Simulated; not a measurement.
# Quasiparticle gap of Ge3F2 (fluorine-terminated (110) film, 3 layers)

Aim: the quasiparticle gap of Ge3F2 (fluorine-terminated (110) film, 3 layers), starting from PBEsol.

Calculated with an electronic-structure code; PBEsol, then G0W0 on it, plane waves, PAW.

## 1. The structure

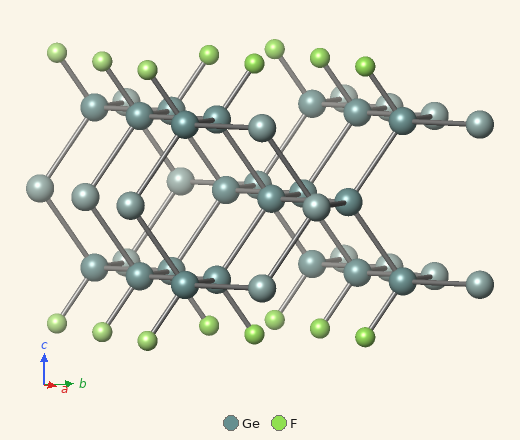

Start, viewed from the side, with the c axis up; germanium teal, fluorine green. 2×1×1 cells are drawn. Some periodic images of atoms are drawn too.

The cell holds 10 atoms: 6 Ge and 4 F. Cell: a = 4.001 Å, b = 5.658 Å, c = 40.700 Å, α = 90.0°, β = 90.0°, γ = 90.0°. It derives from Ge. Vacuum lies along c.

The start is a generated structure, not a measured one. The Coulomb interaction is cut off across the vacuum.

## 2. Relaxing the structure

A relaxation at this level of theory: leftover forces would pass straight into the levels.

This step: DFT, PBEsol, plane waves, PAW; PAW set soft_1.

input.yaml reads:

```yaml
crystal:
  lattice:
    - [4.000810168, 0.0, 0.0]
    - [0.0, 5.658, 0.0]
    - [0.0, 0.0, 40.7]
  atoms:
    - { symbol: Ge, position: [0.0, 0.0, 0.4508499977] }
    - { symbol: Ge, position: [0.0, 0.75, 0.5] }
    - { symbol: Ge, position: [0.5, 0.5, 0.5] }
    - { symbol: Ge, position: [0.5, 0.25, 0.4508499977] }
    - { symbol: Ge, position: [0.0, 0.0, 0.5491500023] }
    - { symbol: Ge, position: [0.5, 0.25, 0.5491500023] }
    - { symbol: F, position: [0.0, 0.827601046, 0.4169563619] }
    - { symbol: F, position: [0.5, 0.422398954, 0.4169563619] }
    - { symbol: F, position: [0.0, 0.827601046, 0.5830436381] }
    - { symbol: F, position: [0.5, 0.422398954, 0.5830436381] }
  periodic: [true, true, false]
kpoints:
  mp_grid: { grid: [6, 4, 1] }
hamiltonian:
  xc: pbesol
  pseudopotentials: { kind: paw, paw: { folder: soft_1 }, xc_functional: pbe }
scf:
  occupations: { method: fermi_dirac, width: 0.02 }
relax:
  f_tol: 0.02
  max_steps: 100
```

Started as:

```bash
$ dft run input.yaml --threads 3 --pin off --max-ram 92160MiB --backend cuda --events-out ev --progress --plain --runs-dir out --devices 1 --max-vram 13GiB
```

Numbers of over 12 decimals in the logs are rounded to 6 here.

Log:

```text
GPUs: using 1 of 1 available (devices: 1).
Engine: dft, x86_64-unknown-linux-gnu
Pseudopotentials: kind: paw
Pseudopotential: Ge, paw, valence charge 14, recommended cutoff 420 eV (normal), soft_1/Ge.paw
Pseudopotential: F, paw, valence charge 7, recommended cutoff 420 eV (normal), soft_1/F.paw
Functional definition: PBEsol
  exchange = pbesol_x
  correlation = pbesol_c
device memory: the entry about to start is reckoned to put 6.0 GiB on a device that reports 42.0 GiB free (of which the cap on the GPU budget leaves the run 13.0 GiB)
GPU FFT provider: cuFFT
GPU libraries: cuBLAS 13.8.2, cuFFT 12.4.0, cuSOLVER 12.3.4
Crystal: 10 atoms, lattice volume = 921.309 Å³
Basis set: ecut = 420 eV, 18095 PW (Γ), exchange–correlation on 54×80×576 points (8 copies of the dense FFT grid, shifted against one another)
Bands: 68, of which v1, the nominal top of the filled ones, is band 56 counted from 1 (55 counted from 0)
Symmetry: 8 space group operations
Space group: Pmma (ITA 51), of the structure as read, at distance tolerance 9.7e-5 Å
k-points: 12 of 24
Non-local potential: Ge, projectors of the file, l = 0: 2, l = 1: 2, l = 2: 3, l = 3: 1
Non-local potential: F, projectors of the file, l = 0: 2, l = 1: 2, l = 2: 1
PAW form: soft (Blöchl's): semilocal exchange-correlation on the pseudo side does not see the compensation charge
PAW frozen core: Ge, regenerated for the run's functional, and the local potential with it (the file was generated under x = pbe(κ = 0.804, μ = 0.219515), c = pbe(β = 0.066725))
PAW frozen core: F, regenerated for the run's functional, and the local potential with it (the file was generated under x = pbe(κ = 0.804, μ = 0.219515), c = pbe(β = 0.066725))
PAW one-centre angular grid: Ge, 590 points (default); XC on 64 Gauss nodes
PAW one-centre angular grid: F, 110 points (default); XC on 64 Gauss nodes
Initial density: superposition of atomic densities (neutral atoms: chi_scale 0, normalization atom)
Initial wavefunctions: pseudopotential atomic-orbital guess
GPU buffer pool allocated for 311040 grid points (all kernels)
GPU transforms: local potential and band sums: pruned to the plane-wave sphere, on 27×40×288
Functional: x = pbesol(κ = 0.804, μ = 0.123457), c = pbesol(β = 0.046)
SCF iter   1: F=—  HF=-28724.486770 eV  |F-HF|=—  |Δ(HF+E_count)|=         —  Δρ=3.45e-2  dr2=1.02e1  ethr=3.10e-3  ⟨swp⟩=9.0  Hψ=4037  notcnv=0  defer=16
preconditioner: auto → Resta (q_TF=auto, 1.920 Å⁻¹)  ε∞=1.4  [insulator: Δε(μ)=0.466 eV  Ē_g=21.455 eV  σ=0.020 eV  W_gap=1.00  n_scr=96 (ndim 8)  ℏωp=12.9 eV  f_vac=0.774  D(μ)=0.00/eV (n_scr^D=0)  ε∞_Penn≈1.4  vacuum switching on, ρ_ref=3.3e-2 e/Å³]
SCF iter   2: F=—  HF=-28722.857287 eV  |F-HF|=—  |Δ(HF+E_count)|=    1.63e0  Δρ=2.70e-2  dr2=4.84e0  ethr=3.10e-3  ⟨swp⟩=4.4  Hψ=1860  notcnv=0  defer=64
SCF iter   3: F=—  HF=-28721.996440 eV  |F-HF|=—  |Δ(HF+E_count)|=   8.61e-1  Δρ=8.46e-3  dr2=5.85e-1  ethr=3.10e-3  ⟨swp⟩=4.1  Hψ=1607  notcnv=0  defer=60
SCF iter   4: F=—  HF=-28721.924483 eV  |F-HF|=—  |Δ(HF+E_count)|=   7.20e-2  Δρ=2.79e-3  dr2=1.02e-1  ethr=5.22e-4  ⟨swp⟩=3.8  Hψ=1446  notcnv=0  defer=64
SCF iter   5: F=—  HF=-28721.908875 eV  |F-HF|=—  |Δ(HF+E_count)|=   1.56e-2  Δρ=7.69e-4  dr2=6.17e-3  ethr=9.07e-5  ⟨swp⟩=3.9  Hψ=1265  notcnv=0  defer=64
SCF iter   6: F=—  HF=-28721.908231 eV  |F-HF|=—  |Δ(HF+E_count)|=   6.44e-4  Δρ=2.26e-4  dr2=2.38e-4  ethr=5.51e-6  ⟨swp⟩=3.0  Hψ=1327  notcnv=0  defer=64
SCF iter   7: F=—  HF=-28721.908274 eV  |F-HF|=—  |Δ(HF+E_count)|=   4.36e-5  Δρ=4.83e-5  dr2=2.66e-5  ethr=2.12e-7  ⟨swp⟩=3.4  Hψ=1637  notcnv=0  defer=64
SCF iter   8: F=-28721.908276 eV  HF=-28721.908277 eV  |F-HF|=3.00e-7  |Δ(HF+E_count)|=   2.52e-6  Δρ=9.70e-6  dr2=7.35e-7  ethr=8.93e-9  ⟨swp⟩=6.0  Hψ=3354  notcnv=0
SCF 1 converged in 8 iterations: F = -28721.908276 eV  dr2 = 7.35e-7
  greatest PAW one-centre occupation: 0.999 electrons in one spin orbital (limit 2), on the Ge atom at site 5 (counted from 0), in its partial waves of l = 2
relax step   1: F+E_penalty+E_count = -28721.90827643 eV  Δ(F+E_penalty+E_count) = +0.000e0 eV  max|allowed force component| = 1.282e0 eV/Å  Δτ_max = 0.0000 Å  (8 SCF iters, dr2 threshold 1.00e-5 eV, accepted)
[...]
relax step   2: F+E_penalty+E_count = -28722.02117639 eV  Δ(F+E_penalty+E_count) = -1.129e-1 eV  max|allowed force component| = 5.641e-1 eV/Å  Δτ_max = 0.1544 Å  (6 SCF iters, dr2 threshold 1.00e-4 eV, accepted)
[...]
relax step   3: F+E_penalty+E_count = -28722.05953330 eV  Δ(F+E_penalty+E_count) = -3.836e-2 eV  max|allowed force component| = 3.575e-1 eV/Å  Δτ_max = 0.1947 Å  (6 SCF iters, dr2 threshold 1.99e-5 eV, accepted)
[...]
relax step   4: F+E_penalty+E_count = -28722.08435846 eV  Δ(F+E_penalty+E_count) = -2.483e-2 eV  max|allowed force component| = 2.857e-2 eV/Å  Δτ_max = 0.0829 Å  (6 SCF iters, dr2 threshold 2.48e-5 eV, accepted)
[...]
relax step   5: F+E_penalty+E_count = -28722.08435873 eV  Δ(F+E_penalty+E_count) = -2.732e-7 eV  max|allowed force component| = 2.852e-2 eV/Å  Δτ_max = 0.0000 Å  (3 SCF iters, accepted)
[...]
relax step   6: F+E_penalty+E_count = -28722.08483032 eV  Δ(F+E_penalty+E_count) = -4.716e-4 eV  max|allowed force component| = 4.327e-3 eV/Å  Δτ_max = 0.0119 Å  (6 SCF iters, accepted)
SCF converged after 6 iterations
Free energy (F): -28722.084830 eV
Harris-Foulkes:  -28722.084830 eV  (|F-HF|=1.51e-8)
Internal energy: -28722.084830 eV  (E = F + TS)
E sigma→0 (E₀):  -28722.084830 eV
Entropy (-TS):   -0.000000 eV (-0.000 meV/atom)
Fermi energy:    -6.493288 eV
--- Per-component energies (eV) ---
  E_band       = -2656.150437
  E_kinetic    = 1341.988935
  E_local      = -397616.987504  (includes V_loc(G=0)·N_el)
  E_nonlocal   = 1672.260811
  E_hartree    = 197386.747249
  E_xc         = -725.719294
  E_vxc        = -776.898585  (∫ρ·V_xc dr)
  E_paw        = -12632.059522  (= ΣΔE_a)
  E_vpaw       = -2049.988726  (= ΣTr[D̂ρ^β])
  E_aug_tail   = 0.002899  (compensation charges beyond the density's cutoff)
  E_ewald      = 181846.004198
  E_core_change = 5.677397  (= ΣΔE_core)
  E_smearing   = -0.000000  (= −TS)
  E_closure    = 0.000000  (closes the sum)
  Σ components = -28722.084830   (vs F -28722.084830, Δ=0.00e0)
--- Forces (eV/Å), atoms counted from 1 ---
  atom   1  Ge    -0.00000000    -0.00432652     0.00045926
  atom   2  Ge    -0.00000000     0.00357330     0.00000000
  atom   3  Ge     0.00000000    -0.00357330    -0.00000000
  atom   4  Ge     0.00000000     0.00432652     0.00045926
  atom   5  Ge    -0.00000000    -0.00432652    -0.00045926
  atom   6  Ge     0.00000000     0.00432652    -0.00045926
  atom   7  F     -0.00000000    -0.00064133    -0.00162721
  atom   8  F      0.00000000     0.00064133    -0.00162721
  atom   9  F     -0.00000000    -0.00064133     0.00162721
  atom  10  F      0.00000000     0.00064133     0.00162721
  max |Σ_I F_I| component: 3.47e-18 eV/Å
--- Relaxed structure (6 steps of the walk, 6 accepted, 0 SCFs on fresh bases) ---
  F+E_penalty+E_count = -28722.08483032 eV   max|allowed force component| = 4.327e-3 eV/Å
  cell:  # Å, volume = 921.3090 Å³
    - [4.000810168, 0.0, 0.0]
    - [0.0, 5.658, 0.0]
    - [0.0, 0.0, 40.7]
  atoms:
    - { symbol: Ge, position: [0, 0.00313411, 0.451040] }
    - { symbol: Ge, position: [0, 0.749380, 0.500000] }
    - { symbol: Ge, position: [0.5, 0.500620, 0.500000] }
    - { symbol: Ge, position: [0.5, 0.246866, 0.451040] }
    - { symbol: Ge, position: [0, 0.00313411, 0.548960] }
    - { symbol: Ge, position: [0.5, 0.246866, 0.548960] }
    - { symbol: F, position: [0, 0.818914, 0.416733] }
    - { symbol: F, position: [0.5, 0.431086, 0.416733] }
    - { symbol: F, position: [0, 0.818914, 0.583267] }
    - { symbol: F, position: [0.5, 0.431086, 0.583267] }
```

Wall time 15 s (1 × NVIDIA H100 80GB HBM3 (shared by 6 runs) with 3 threads of AMD EPYC 7R13 (Zen 3), shared host); peak memory 1.1 GiB; 32 s of CPU time.

Step by step:

```
step  energy less that of the first step (eV)  largest force component (eV/Å)
   1                                   0.0000                          1.2820
   2                                  -0.1129                          0.5641
   3                                  -0.1513                          0.3575
   4                                  -0.1761                          0.0286
   5                                  -0.1761                          0.0285
   6                                  -0.1766                          0.0043
```

The run keeps the 8 symmetry operations that it works with, so distortions that break them were not tested.

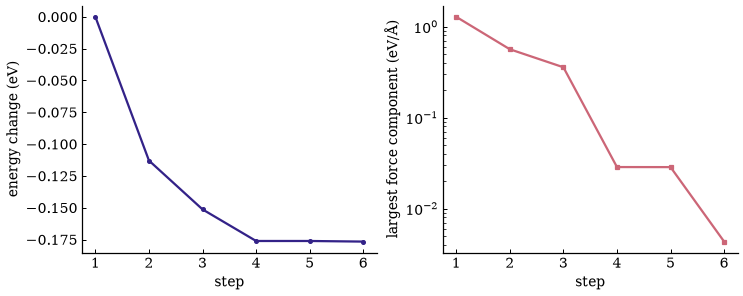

Energy and largest force along the relaxation.

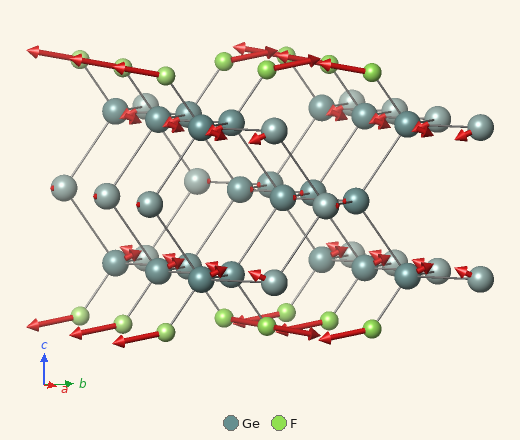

Displacements in the relaxation, exaggerated; the longest in the cell stands for 0.05 Å. 2×1×1 cells are drawn. Some periodic images of atoms are drawn too.

The atoms that moved most (Å):

```
atom     dx      dy      dz  length
  F8  0.000   0.049  -0.009   0.050
 F10  0.000   0.049   0.009   0.050
  F7  0.000  -0.049  -0.009   0.050
  F9  0.000  -0.049   0.009   0.050
 Ge4  0.000  -0.018   0.008   0.019
 Ge6  0.000  -0.018  -0.008   0.019
 Ge1  0.000   0.018   0.008   0.019
 Ge5  0.000   0.018  -0.008   0.019
```

## 3. Bands along the symmetry lines

Levels along a band path, at the cheap level, show where the edges lie and whether the meshes to come will hold them.

The cell differs from the one that the last finished run ended in (c 40.700 → 36.800 Å).

input.yaml reads:

```yaml
crystal:
  lattice:
    - [4.000810168, 0.0, 0.0]
    - [0.0, 5.658, 0.0]
    - [0.0, 0.0, 36.8]
  atoms:
    - { symbol: Ge, position: [0.0, 0.0031341128, 0.4458517281] }
    - { symbol: Ge, position: [0.0, 0.7493803981, 0.5] }
    - { symbol: Ge, position: [0.5, 0.5006196019, 0.5] }
    - { symbol: Ge, position: [0.5, 0.2468658872, 0.4458517281] }
    - { symbol: Ge, position: [0.0, 0.0031341128, 0.5541482719] }
    - { symbol: Ge, position: [0.5, 0.2468658872, 0.5541482719] }
    - { symbol: F, position: [0.0, 0.8189139309, 0.4079086255] }
    - { symbol: F, position: [0.5, 0.4310860691, 0.4079086255] }
    - { symbol: F, position: [0.0, 0.8189139309, 0.5920913745] }
    - { symbol: F, position: [0.5, 0.4310860691, 0.5920913745] }
  periodic: [true, true, false]
kpoints:
  mp_grid: { grid: [6, 4, 1] }
  band_path:
    path: [[0, 0, 0], [0.5, 0, 0], [0.5, 0.5, 0], [0, 0.5, 0], [0, 0, 0]]
    npoints: 10
hamiltonian:
  xc: pbesol
  pseudopotentials: { kind: paw, paw: { folder: soft_1 }, xc_functional: pbe }
scf:
  occupations: { method: fermi_dirac, width: 0.02 }
  n_extra_bands: 7
output:
  eigenvalues: true
  forces: true
  stress: true
  write_density: true
  write_potential: true
  elf: true
  volumetric_format: npy
```

Log:

```text
[...]
GPUs: using 1 of 1 available (devices: 1).
[...]
GPU FFT provider: cuFFT
GPU libraries: cuBLAS 13.8.2, cuFFT 12.4.0, cuSOLVER 12.3.4
Crystal: 10 atoms, lattice volume = 833.026 Å³
Basis set: ecut = 420 eV, 16365 PW (Γ), exchange–correlation on 54×80×500 points (8 copies of the dense FFT grid, shifted against one another)
Bands: 63, of which v1, the nominal top of the filled ones, is band 56 counted from 1 (55 counted from 0)
Symmetry: 8 space group operations
[...]
k-points: 12 of 24
[...]
GPU buffer pool allocated for 270000 grid points (all kernels)
[...]
SCF iter   1: F=—  HF=-28724.861541 eV  |F-HF|=—  |Δ(HF+E_count)|=         —  Δρ=3.64e-2  dr2=1.10e1  ethr=3.10e-3  ⟨swp⟩=10.0  Hψ=3842  notcnv=0
[...]
SCF iter   9: F=-28722.084811 eV  HF=-28722.084811 eV  |F-HF|=2.16e-8  |Δ(HF+E_count)|=   9.76e-8  Δρ=2.95e-6  dr2=3.20e-8  ethr=8.93e-11  ⟨swp⟩=23.2  Hψ=9430  notcnv=0
SCF 1 converged in 9 iterations: F = -28722.084811 eV  dr2 = 3.20e-8
  Residual-converged pass: ⟨swp⟩=1.2  Hψ=825  notcnv=0  max |occ|·‖R‖ = 7.0e-9 eV (tolerance 1.0e-8 eV)  dr2=3.20e-8  dr2_onsite=1.04e-8  max |Δocc| = 9.8e-18
[...]
NSCF: frozen V_eff on 41 k-points
WARN: The output density's exchange-correlation potential varies sharply where the density is thin. Do not read a vacuum level from v_tot or v_xc, or from such a field of the output density. On a cell that repeats whose density bears no net charge and no dipole along the vacuum's axis use v_es (v_loc + v_h of the components); under efield.dipole_correction with no amplitude use v_es + v_field, which holds any externa [...]
SCF converged after 9 iterations
Free energy (F): -28722.084811 eV
[...]
Internal energy: -28722.084811 eV  (E = F + TS)
E sigma→0 (E₀):  -28722.084811 eV
Entropy (-TS):   -0.000000 eV (-0.000 meV/atom)
Fermi energy:    -6.493201 eV
[...]
--- Forces (eV/Å), atoms counted from 1 ---
  atom   1  Ge    -0.00000000    -0.00434100     0.00051869
  atom   2  Ge    -0.00000000     0.00358689    -0.00000000
  atom   3  Ge     0.00000000    -0.00358689     0.00000000
  atom   4  Ge     0.00000000     0.00434100     0.00051869
  atom   5  Ge    -0.00000000    -0.00434100    -0.00051869
  atom   6  Ge     0.00000000     0.00434100    -0.00051869
  atom   7  F     -0.00000000    -0.00054717    -0.00165421
  atom   8  F      0.00000000     0.00054717    -0.00165421
  atom   9  F     -0.00000000    -0.00054717     0.00165421
  atom  10  F      0.00000000     0.00054717     0.00165421
  max |Σ_I F_I| component: 1.08e-19 eV/Å
--- 2D stress c σ (N/m, compression-positive) ---
        2.468215      -0.000000       0.000000
       -0.000000       0.641517       0.000000
        0.000000       0.000000       0.000000
  P = ½ c Tr σ = 1.5549 N/m
--- Band table (eV; the first three rows and the last of 12) ---
  k-point 0: bands = [... 52 lower, -8.9410, -8.5661, -7.5463, -6.7891, -5.8454, -5.5659, -5.0100, -4.6423, ... 3 higher]
  k-point 1: bands = [... 52 lower, -8.7417, -8.3139, -7.5073, -7.2605, -6.1759, -5.2364, -5.2256, -4.3365, ... 3 higher]
  k-point 2: bands = [... 52 lower, -8.3532, -7.8685, -7.6219, -7.4681, -6.1743, -5.5424, -5.0362, -4.1344, ... 3 higher]
  k-point 11: bands = [... 52 lower, -8.8097, -8.8097, -8.7033, -8.7033, -5.2587, -5.2587, -3.3545, -3.3545, ... 3 higher]
```

Run time: 10 s. Hardware: 1 × NVIDIA H100 80GB HBM3 (shared by 6 runs) with 3 threads; peak memory 1.4 GiB; 14 s of CPU time.

This step gave:

| Quantity | Value |
| --- | --- |
| filled bands | 56 |
| gap | 0.5809 eV |
| valence top at | Γ |
| conduction bottom at | k = (0.000, 0.350, 0.000) |
| least direct gap | 0.9390 eV |
| cell height | 36.8 Å |
| thickness between outer atoms | 6.778 Å |
| ionisation potential (top face) | 6.789 eV |
| electron affinity (top face) | 6.208 eV |

The gap is indirect, with the least direct gap 0.36 eV higher.

Electronic bands along the path, in eV, zero at the top of the highest nominally filled band:

```
point  band 53  band 54  band 55  band 56  band 57  band 58  band 59  band 60
    Γ    -2.15    -1.78    -0.76     0.00     0.94     1.22     1.78     2.15
    X    -2.80    -2.80    -1.62    -1.62     1.67     1.67     2.31     2.31
    S    -2.02    -2.02    -1.91    -1.91     1.53     1.53     3.43     3.43
    Y    -1.56    -1.08    -0.83    -0.68     0.61     1.25     1.75     2.65
    Γ    -2.15    -1.78    -0.76     0.00     0.94     1.22     1.78     2.15
```

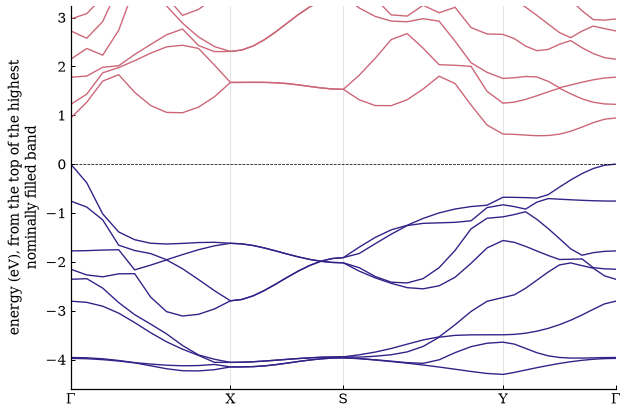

Electronic bands along the path; lines of filled and empty bands in two colours.

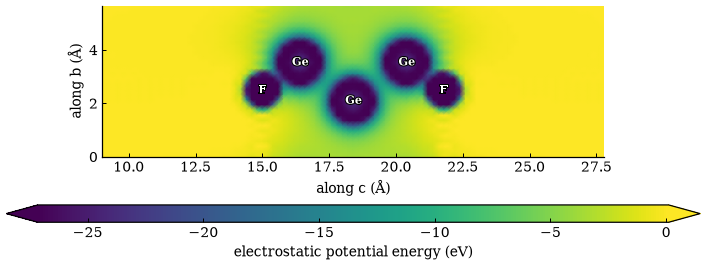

Electrostatic potential energy in the cb plane at fractional x = 0.000, with atoms of Ge and F within 0.2 Å of it. With pseudopotentials it is smooth inside the atoms' cores, unlike the true potential. The map starts off the cell's origin, so that atoms lie inside it. The far vacuum is left out of the map.

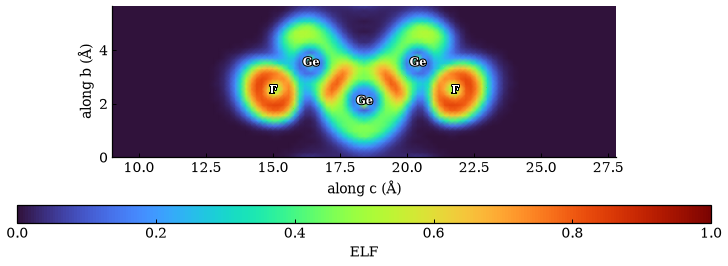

ELF in the cb plane at fractional x = 0.000, with atoms of Ge and F within 0.2 Å of it. It is the smooth field of the valence electrons, not physical close to the nuclei. The map starts off the cell's origin, so that atoms lie inside it. The far vacuum is left out of the map.

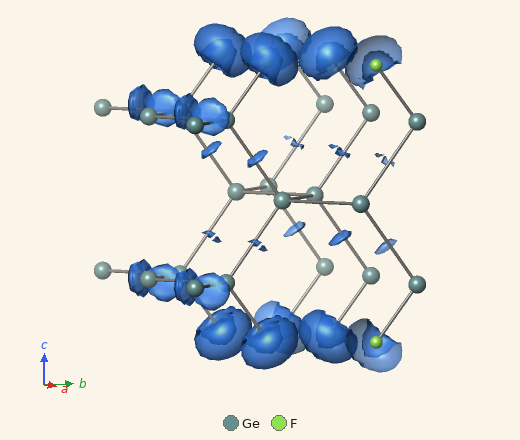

Surface of ELF = 0.77. 2×1×1 cells are drawn.

[end of part 1 of 2]

[Paths, hosts, dates, memory and timing lines, banners, echoed tables and standing remarks are left out of the program output.]

[Logs are printed without paths, hosts, clocks, repeated set-up lines and the standing remarks that a program may print on its own settings, such as how far it seeks lower states.]

[Runs of the session that timed out or met a known fault of the program may be left out.]

[Cells called generated may have been cut or substituted from an entry of the Crystallography Open Database or the Materials Project.]

[Hosts, paths, dates, database ids (printed as entryN), source tags and the programs' standing remarks are cut or masked in the printed files.]
